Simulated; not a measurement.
## Pb wire along [110], 3 atoms a period: bands by functional and under strain

What gap, if any, does the Pb wire along [110], 3 atoms a period have, and how does it change with the functional and under strain?

Main program and level: unnamed code; DFT PBE, plane waves, PAW; relaxation of a wire's period, in the first sound run; inputs show where later runs differ.

## 1. Set-up

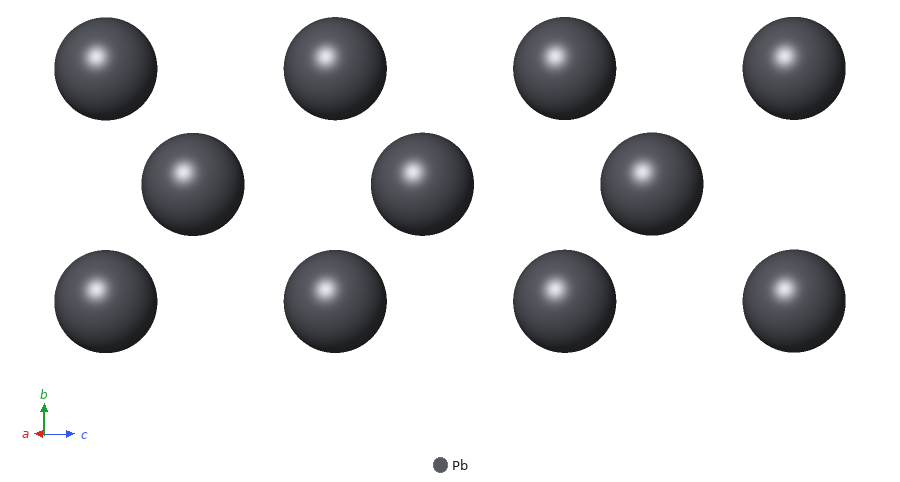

The starting structure, seen from the side, with the c axis across the page (lead dark grey). 1×1×3 cells are drawn. Some periodic images of atoms are drawn too.

The cell holds 3 atoms: 3 Pb. Its edges and angles: a = 9.315 Å, b = 10.357 Å, c = 3.557 Å, α = 90.0°, β = 90.0°, γ = 90.0°. Vacuum lies along a and b. The structure's axis is c.

## 2. The relaxed wire

Band widths follow the bond lengths, so the wire is relaxed first. The atoms and the third cell vector are free; the box across stays fixed as vacuum. A Fermi-Dirac smearing is set since the result may be a metal. The pressure printed is a third of the stress's trace over the whole box, vacuum included; only the stress along the axis is relaxed.

The input, input.yaml:

```yaml
crystal:
  lattice:
    - [9.315, 0.0, 0.0]
    - [0.0, 10.357, 0.0]
    - [0.0, 0.0, 3.5567471094]
  atoms:
    - { symbol: Pb, position: [0.365002684, 0.32828039, 0.0] }
    - { symbol: Pb, position: [0.634997316, 0.499987791, 0.5] }
    - { symbol: Pb, position: [0.365002684, 0.671695193, 0.0] }
kpoints:
  mp_grid: { grid: [1, 1, 23] }
scf:
  occupations: { method: fermi_dirac, width: 0.05 }
hamiltonian:
  xc: pbe
relax:
  cell: { fix: [a, b, alpha, beta, gamma] }
  max_steps: 60
```

Started as:

```
dft run input.yaml --threads 8 --pin off --max-ram 16384MiB --backend cpu --events-out ev --progress --plain --runs-dir out
```

Numbers of over 12 decimals in the logs are rounded to 6 here.

What it wrote:

```text
Engine: dft, x86_64-unknown-linux-gnu
Pseudopotentials: kind: paw
Pseudopotential: Pb, paw, valence charge 14, recommended cutoff 420 eV (normal), Pb.paw
Functional definition: PBE
  parameter kappa = 0.804
  parameter beta = 0.066725
  exchange = pbe_x(kappa = kappa, mu = beta*pi^2/3)
  correlation = pbe_c(beta = beta)
Crystal: 3 atoms, lattice volume = 343.139 Å³
Basis set: ecut = 420 eV, 6663 PW (Γ), exchange–correlation on 128×144×48 points (8 copies of the dense FFT grid, shifted against one another)
Bands: 26, of which v1, the nominal top of the filled ones, is band 21 counted from 1 (20 counted from 0)
Symmetry: 4 space group operations
Space group: Pmm2 (ITA 25), of the structure as read, at distance tolerance 7.0e-5 Å
k-points: 12 of 23
Non-local potential: Pb, projectors of the file, l = 0: 2, l = 1: 2, l = 2: 2, l = 3: 2
PAW form: soft (Blöchl's): semilocal exchange-correlation on the pseudo side does not see the compensation charge
PAW one-centre angular grid: Pb, 590 points (default); XC on 64 Gauss nodes
Initial density: superposition of atomic densities (neutral atoms: chi_scale 0, normalization atom), corrected by the library's trained network
Initial wavefunctions: pseudopotential atomic-orbital guess
Functional: x = pbe(κ = 0.804, μ = 0.219515), c = pbe(β = 0.066725)
SCF iter   1: F=—  HF=-35717.564753 eV  |F-HF|=—  |Δ(HF+E_count)|=         —  Δρ=2.31e-3  dr2=4.82e-2  ethr=1.77e-3  ⟨swp⟩=7.1  Hψ=1576  notcnv=0
preconditioner: auto → LDOS  [metal: Δε(μ)=0.098 eV  Ē_g=15.155 eV  σ=0.050 eV  W_gap=0.45  n_scr=36 (ndim 8)  ℏωp=13.0 eV  f_vac=0.553  D(μ)=1.98/eV (n_scr^D=8)  β→1.0]
SCF iter   2: F=—  HF=-35717.552463 eV  |F-HF|=—  |Δ(HF+E_count)|=   1.23e-2  Δρ=8.17e-4  dr2=2.69e-3  ethr=1.15e-4  ⟨swp⟩=2.8  Hψ=555  notcnv=0  defer=4
SCF iter   3: F=—  HF=-35717.554095 eV  |F-HF|=—  |Δ(HF+E_count)|=   1.63e-3  Δρ=4.67e-4  dr2=1.34e-3  ethr=6.41e-6  ⟨swp⟩=2.0  Hψ=616  notcnv=0  defer=4
SCF iter   4: F=—  HF=-35717.553831 eV  |F-HF|=—  |Δ(HF+E_count)|=   2.64e-4  Δρ=1.04e-4  dr2=8.39e-5  ethr=3.18e-6  ⟨swp⟩=2.0  Hψ=561  notcnv=0  defer=4
SCF iter   5: F=—  HF=-35717.553924 eV  |F-HF|=—  |Δ(HF+E_count)|=   9.31e-5  Δρ=3.08e-5  dr2=7.05e-6  ethr=2.00e-7  ⟨swp⟩=2.2  Hψ=412  notcnv=0  defer=4
SCF iter   6: F=—  HF=-35717.553926 eV  |F-HF|=—  |Δ(HF+E_count)|=   1.96e-6  Δρ=1.13e-5  dr2=6.15e-7  ethr=1.68e-8  ⟨swp⟩=2.5  Hψ=571  notcnv=0  defer=4
SCF iter   7: F=-35717.553927 eV  HF=-35717.553927 eV  |F-HF|=9.86e-9  |Δ(HF+E_count)|=   3.64e-7  Δρ=3.36e-6  dr2=7.35e-8  ethr=2.38e-10  ⟨swp⟩=5.2  Hψ=1261  notcnv=0
SCF 1 converged in 7 iterations: F = -35717.553927 eV  dr2 = 7.35e-8
  greatest PAW one-centre occupation: 0.979 electrons in one spin orbital (limit 2), on the Pb atom at site 0 (counted from 0), in its partial waves of l = 2
relax step   1: F+E_penalty+E_count = -35717.55392653 eV  Δ(F+E_penalty+E_count) = +0.000e0 eV  max|allowed force component| = 8.918e-1 eV/Å  Δτ_max = 0.0000 Å  P = -1.734 GPa  Ω = 343.139 Å³  fix = [a, b, alpha, beta, gamma]  reactions: a -1.134, b -1.295 GPa  (7 SCF iters, dr2 threshold 1.00e-7 eV, accepted)
Crystal: 3 atoms, lattice volume = 326.746 Å³
Basis set: ecut = 420 eV, 6423 PW (Γ), exchange–correlation on 128×144×48 points (8 copies of the dense FFT grid, shifted against one another)
Initial density: handed on by an earlier stage of this run
Initial wavefunctions: those handed on with the density
iter 1 solved again at ethr=2.56e-5 eV; its pass at ethr=3.10e-3 eV (dr2=1.07e-2 eV) is discarded
SCF iter   1: F=—  HF=-35717.967166 eV  |F-HF|=—  |Δ(HF+E_count)|=         —  Δρ=1.52e-3  dr2=1.04e-2  ethr=2.56e-5  ⟨swp⟩=1.8  Hψ=2204  notcnv=0
preconditioner: auto → LDOS  [metal: Δε(μ)=0.069 eV  Ē_g=15.465 eV  σ=0.050 eV  W_gap=0.33  n_scr=28 (ndim 8)  ℏωp=13.3 eV  f_vac=0.564  D(μ)=1.85/eV (n_scr^D=8)  β→1.0]
SCF iter   2: F=—  HF=-35717.965507 eV  |F-HF|=—  |Δ(HF+E_count)|=   1.66e-3  Δρ=5.76e-4  dr2=1.48e-3  ethr=2.48e-5  ⟨swp⟩=2.0  Hψ=590  notcnv=0
SCF iter   3: F=—  HF=-35717.965608 eV  |F-HF|=—  |Δ(HF+E_count)|=   1.00e-4  Δρ=3.65e-4  dr2=8.75e-4  ethr=3.52e-6  ⟨swp⟩=2.0  Hψ=588  notcnv=0
SCF iter   4: F=—  HF=-35717.965403 eV  |F-HF|=—  |Δ(HF+E_count)|=   2.05e-4  Δρ=8.12e-5  dr2=4.82e-5  ethr=2.08e-6  ⟨swp⟩=2.0  Hψ=565  notcnv=0
SCF iter   5: F=—  HF=-35717.965473 eV  |F-HF|=—  |Δ(HF+E_count)|=   7.05e-5  Δρ=3.32e-5  dr2=6.68e-6  ethr=1.15e-7  ⟨swp⟩=2.3  Hψ=563  notcnv=0
SCF iter   6: F=-35717.965473 eV  HF=-35717.965473 eV  |F-HF|=9.07e-8  |Δ(HF+E_count)|=   7.00e-7  Δρ=6.49e-6  dr2=1.97e-7  ethr=7.14e-10  ⟨swp⟩=4.5  Hψ=1486  notcnv=0
SCF 2 converged in 6 iterations: F = -35717.965473 eV  dr2 = 1.97e-7
  greatest PAW one-centre occupation: 0.979 electrons in one spin orbital (limit 2), on the Pb atom at site 2 (counted from 0), in its partial waves of l = 2
relax step   2: F+E_penalty+E_count = -35717.96547275 eV  Δ(F+E_penalty+E_count) = -4.115e-1 eV  max|allowed force component| = 1.585e-1 eV/Å  Δτ_max = 0.1185 Å  P = -0.783 GPa  Ω = 326.746 Å³  energy of the carried Pulay correction = +6.430e-4 eV  fix = [a, b, alpha, beta, gamma]  reactions: a -0.289, b -0.459 GPa  (6 SCF iters, dr2 threshold 3.00e-7 eV, accepted)
Crystal: 3 atoms, lattice volume = 309.998 Å³
Basis set: ecut = 420 eV, 6099 PW (Γ), exchange–correlation on 128×144×48 points (8 copies of the dense FFT grid, shifted against one another)
iter 1 solved again at ethr=1.80e-5 eV; its pass at ethr=3.10e-3 eV (dr2=7.56e-3 eV) is discarded
SCF iter   1: F=—  HF=-35718.057418 eV  |F-HF|=—  |Δ(HF+E_count)|=         —  Δρ=1.01e-3  dr2=7.72e-3  ethr=1.80e-5  ⟨swp⟩=2.1  Hψ=2227  notcnv=0
preconditioner: auto → LDOS  [metal: Δε(μ)=0.019 eV  Ē_g=15.615 eV  σ=0.050 eV  W_gap=0.10  n_scr=30 (ndim 8)  ℏωp=13.7 eV  f_vac=0.569  D(μ)=2.31/eV (n_scr^D=8)  β→1.0]
SCF iter   2: F=—  HF=-35718.056010 eV  |F-HF|=—  |Δ(HF+E_count)|=   1.41e-3  Δρ=5.29e-4  dr2=1.22e-3  ethr=1.80e-5  ⟨swp⟩=2.0  Hψ=597  notcnv=0
SCF iter   3: F=—  HF=-35718.056092 eV  |F-HF|=—  |Δ(HF+E_count)|=   8.13e-5  Δρ=3.44e-4  dr2=7.75e-4  ethr=2.90e-6  ⟨swp⟩=2.2  Hψ=594  notcnv=0
SCF iter   4: F=—  HF=-35718.055912 eV  |F-HF|=—  |Δ(HF+E_count)|=   1.80e-4  Δρ=7.04e-5  dr2=2.99e-5  ethr=1.84e-6  ⟨swp⟩=2.0  Hψ=563  notcnv=0
SCF iter   5: F=—  HF=-35718.056004 eV  |F-HF|=—  |Δ(HF+E_count)|=   9.21e-5  Δρ=2.14e-5  dr2=2.99e-6  ethr=7.13e-8  ⟨swp⟩=2.5  Hψ=563  notcnv=0
SCF iter   6: F=-35718.056004 eV  HF=-35718.056004 eV  |F-HF|=4.97e-8  |Δ(HF+E_count)|=   1.07e-7  Δρ=5.40e-6  dr2=1.20e-7  ethr=7.14e-10  ⟨swp⟩=4.1  Hψ=1452  notcnv=0
SCF 3 converged in 6 iterations: F = -35718.056004 eV  dr2 = 1.20e-7
relax step   3: F+E_penalty+E_count = -35718.05600359 eV  Δ(F+E_penalty+E_count) = -9.053e-2 eV  max|allowed force component| = 2.898e-1 eV/Å  Δτ_max = 0.0467 Å  P = +0.080 GPa  Ω = 309.998 Å³  energy of the carried Pulay correction = +1.358e-3 eV  fix = [a, b, alpha, beta, gamma]  reactions: a +0.216, b -0.018 GPa  (6 SCF iters, dr2 threshold 3.00e-7 eV, accepted)
[...]
relax step   4: F+E_penalty+E_count = -35718.07182902 eV  Δ(F+E_penalty+E_count) = -1.583e-2 eV  max|allowed force component| = 8.101e-2 eV/Å  Δτ_max = 0.0579 Å  P = -0.090 GPa  Ω = 307.942 Å³  energy of the carried Pulay correction = +1.450e-3 eV  fix = [a, b, alpha, beta, gamma]  reactions: a -0.055, b -0.139 GPa  (6 SCF iters, dr2 threshold 3.00e-7 eV, accepted)
[...]
relax step   5: F+E_penalty+E_count = -35718.07373547 eV  Δ(F+E_penalty+E_count) = -1.906e-3 eV  max|allowed force component| = 1.111e-2 eV/Å  Δτ_max = 0.0317 Å  P = -0.100 GPa  Ω = 305.347 Å³  energy of the carried Pulay correction = +1.568e-3 eV  fix = [a, b, alpha, beta, gamma]  reactions: a -0.185, b -0.209 GPa  (5 SCF iters, dr2 threshold 3.00e-7 eV, accepted)
[...]
relax step   6: F+E_penalty+E_count = -35718.07396210 eV  Δ(F+E_penalty+E_count) = -2.266e-4 eV  max|allowed force component| = 3.094e-3 eV/Å  Δτ_max = 0.0067 Å  P = -0.124 GPa  Ω = 306.380 Å³  energy of the carried Pulay correction = +1.521e-3 eV  fix = [a, b, alpha, beta, gamma]  reactions: a -0.163, b -0.193 GPa  (6 SCF iters, dr2 threshold 2.15e-8 eV, accepted)
Initial wavefunctions: pseudopotential atomic-orbital guess (no wavefunctions were taken with the density)
iter 1 solved again at ethr=2.73e-7 eV; its pass at ethr=3.10e-3 eV (dr2=1.15e-4 eV) is discarded
SCF iter   1: F=—  HF=-35718.072939 eV  |F-HF|=—  |Δ(HF+E_count)|=         —  Δρ=7.39e-5  dr2=2.82e-6  ethr=2.73e-7  ⟨swp⟩=3.6  Hψ=2538  notcnv=0
preconditioner: auto → LDOS  [metal: Δε(μ)=0.048 eV  Ē_g=15.584 eV  σ=0.050 eV  W_gap=0.23  n_scr=30 (ndim 8)  ℏωp=13.7 eV  f_vac=0.566  D(μ)=2.48/eV (n_scr^D=8)  β→1.0]
SCF iter   2: F=—  HF=-35718.073035 eV  |F-HF|=—  |Δ(HF+E_count)|=   9.58e-5  Δρ=1.59e-5  dr2=5.35e-7  ethr=6.71e-9  ⟨swp⟩=2.0  Hψ=565  notcnv=0
SCF iter   3: F=—  HF=-35718.073035 eV  |F-HF|=—  |Δ(HF+E_count)|=   2.23e-7  Δρ=4.29e-6  dr2=4.26e-8  ethr=1.27e-9  ⟨swp⟩=2.0  Hψ=566  notcnv=0
SCF iter   4: F=—  HF=-35718.073035 eV  |F-HF|=—  |Δ(HF+E_count)|=   1.23e-8  Δρ=6.59e-7  dr2=9.26e-10  ethr=1.01e-10  ⟨swp⟩=2.0  Hψ=567  notcnv=0
SCF iter   5: F=—  HF=-35718.073035 eV  |F-HF|=—  |Δ(HF+E_count)|=  7.28e-12  Δρ=1.47e-7  dr2=1.07e-10  ethr=2.20e-12  ⟨swp⟩=2.0  Hψ=566  notcnv=0
SCF iter   6: F=-35718.073035 eV  HF=-35718.073035 eV  |F-HF|=2.18e-11  |Δ(HF+E_count)|=  7.28e-12  Δρ=2.64e-8  dr2=2.91e-12  ethr=1.00e-12  ⟨swp⟩=7.0  Hψ=1650  notcnv=0
SCF 7 converged in 6 iterations: F = -35718.073035 eV  dr2 = 2.91e-12
relax step   7: F+E_penalty+E_count = -35718.07303490 eV  Δ(F+E_penalty+E_count) = +9.272e-4 eV  max|allowed force component| = 3.111e-3 eV/Å  Δτ_max = 0.0000 Å  P = -0.127 GPa  Ω = 306.380 Å³  fix = [a, b, alpha, beta, gamma]  reactions: a -0.165, b -0.195 GPa  stress off target by 2.20e-2 GPa on what of the cell is left free  SCF on the basis re-selected at this cell (its energy is not comparable with the rows above)  (6 SCF iters)
basis re-selected at this cell: Δ(F+E_penalty+E_count) = +9.272e-4 eV, ΔP = -0.003 GPa vs the last step (what re-selecting the basis moved, of the pressure what is left beyond the Pulay correction that the steps carried, after the strain that the cell walked since its last selection, with what the two solves' SCF thresholds leave and, on support functions, any second-order correction that the steps lacked; it is no m [...]
SCF converged after 6 iterations
Free energy (F): -35718.073035 eV
Harris-Foulkes:  -35718.073035 eV  (|F-HF|=2.18e-11)
Internal energy: -35718.053404 eV  (E = F + TS)
E sigma→0 (E₀):  -35718.063219 eV
Entropy (-TS):   -0.019631 eV (-6.544 meV/atom)
Fermi energy:    0.390069 eV
--- Per-component energies (eV) ---
  E_band       = -542.431246
  E_kinetic    = 864.882646
  E_local      = -9003.543308  (includes V_loc(G=0)·N_el)
  E_nonlocal   = 1048.601507
  E_hartree    = 3973.749831
  E_xc         = -659.443464
  E_vxc        = -393.508563  (∫ρ·V_xc dr)
  E_paw        = -31217.917062  (= ΣΔE_a)
  E_vpaw       = -1006.363362  (= ΣTr[D̂ρ^β])
  E_aug_tail   = 0.000145  (compensation charges beyond the density's cutoff)
  E_ewald      = -724.383700
  E_smearing   = -0.019631  (= −TS)
  E_closure    = 0.000000  (closes the sum)
  Σ components = -35718.073035   (vs F -35718.073035, Δ=0.00e0)
--- Forces (eV/Å), atoms counted from 1 ---
  atom   1  Pb    -0.00155547    -0.00180508     0.00000000
  atom   2  Pb     0.00311095     0.00000000     0.00000000
  atom   3  Pb    -0.00155547     0.00180508     0.00000000
  max |Σ_I F_I| component: 1.02e-8 eV/Å
--- Stress (GPa, compression-positive) ---
       -0.164770       0.000000       0.000000
        0.000000      -0.194654       0.000000
        0.000000       0.000000      -0.021961
  P = ⅓ Tr σ = -0.1271 GPa (-1.271 kbar)
--- Relaxed structure (6 steps of the walk, 6 accepted, 1 SCFs on fresh bases) ---
  F+E_penalty+E_count = -35718.07303490 eV   max|allowed force component| = 3.111e-3 eV/Å   (the final SCF, on the basis selected at the relaxed cell)
  cell:  # Å, volume = 306.3798 Å³
    - [9.315, 0.0, 0.0]
    - [0.0, 10.357, 0.0]
    - [0.0, 0.0, 3.175728]
  atoms:
    - { symbol: Pb, position: [0.366515, 0.343540, 0.0] }
    - { symbol: Pb, position: [0.631974, 0.499988, 0.5] }
    - { symbol: Pb, position: [0.366515, 0.656436, 0.0] }
```

Run time: 7.5 s. Hardware: 8 threads of Intel Xeon Platinum 8488C (Sapphire Rapids), shared host; peak memory 0.8 GiB; 52 s of CPU time.

Relaxation path:

| step | energy less that of the first step (eV) | largest force component (eV/Å) | pressure (GPa) | volume (Å³) |
| --- | --- | --- | --- | --- |
| 1 | 0.0000 | 0.8918 | -1.73 | 343.14 |
| 2 | -0.4115 | 0.1585 | -0.78 | 326.75 |
| 3 | -0.5021 | 0.2898 | 0.08 | 310.00 |
| 4 | -0.5179 | 0.0810 | -0.09 | 307.94 |
| 5 | -0.5198 | 0.0111 | -0.10 | 305.35 |
| 6 | -0.5200 | 0.0031 | -0.12 | 306.38 |
| 7* | -0.5191 | 0.0031 | -0.13 | 306.38 |

Relaxation steps marked * repeat the geometry before them on a plane-wave basis chosen anew for their cell, so energy and pressure can jump there.

Forces are held to the 4 operations that the run works with; a distortion that breaks them can't arise in this run.

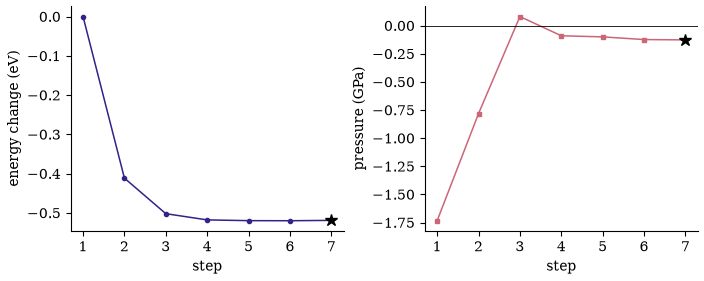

Energy and pressure along the relaxation. Stars mark steps on a basis chosen anew.

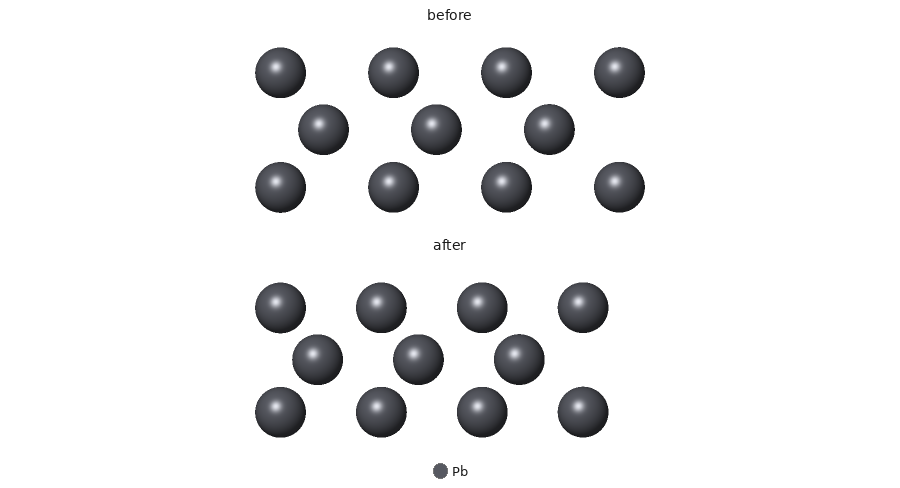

The structure before and after the relaxation, drawn at the same scale.

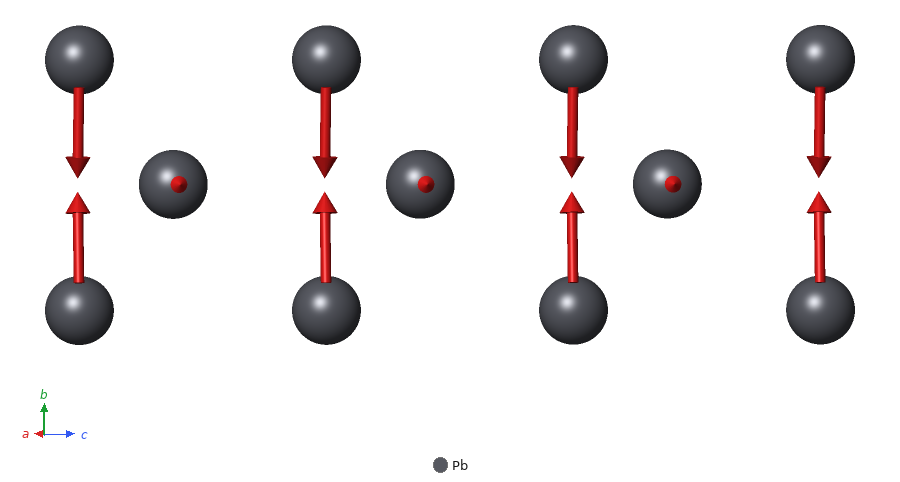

Displacements in the relaxation, exaggerated, measured against the changing cell; the longest in the cell stands for 0.16 Å. 1×1×3 cells are drawn. Some periodic images of atoms are drawn too.

| cell as run | before | after | change |
| --- | --- | --- | --- |
| c (Å) | 3.557 | 3.176 | -10.7 % |

The atoms that moved most (Å, along periodic axes as changes of fractional coordinates times the final cell, across vacuum about the mean position):

| atom | dx | dy | dz | length |
| --- | --- | --- | --- | --- |
| Pb3 | 0.014 | -0.158 | 0.000 | 0.159 |
| Pb1 | 0.014 | 0.158 | 0.000 | 0.159 |
| Pb2 | -0.028 | 0.000 | 0.000 | 0.028 |

The relaxed structure:

```cif
data_structure
_symmetry_space_group_name_H-M 'P 1'
_symmetry_Int_Tables_number 1
_cell_length_a 9.3150
_cell_length_b 10.3570
_cell_length_c 3.1757
_cell_angle_alpha 90.000
_cell_angle_beta 90.000
_cell_angle_gamma 90.000
_cell_volume 306.38
loop_
_atom_site_label
_atom_site_type_symbol
_atom_site_fract_x
_atom_site_fract_y
_atom_site_fract_z
_atom_site_occupancy
Pb1 Pb 0.36651 0.34354 0.00000 1
Pb2 Pb 0.63197 0.49999 0.50000 1
Pb3 Pb 0.36651 0.65644 0.00000 1
```

Numbers from this step:

```yaml
energy_at_zero_smearing: -35718.0632 eV
cell_length_along_the_wire: 3.176 Å
```

The cell's length comes to 3.176 Å with spin left out.

[end of part 1 of 3]

[Logs are printed without paths, hosts, clocks, repeated set-up lines and the standing remarks that a program may print on its own settings, such as how far it seeks lower states.]

[Hosts, paths, dates, database ids (printed as entryN), source tags and the programs' standing remarks are cut or masked in the printed files.]
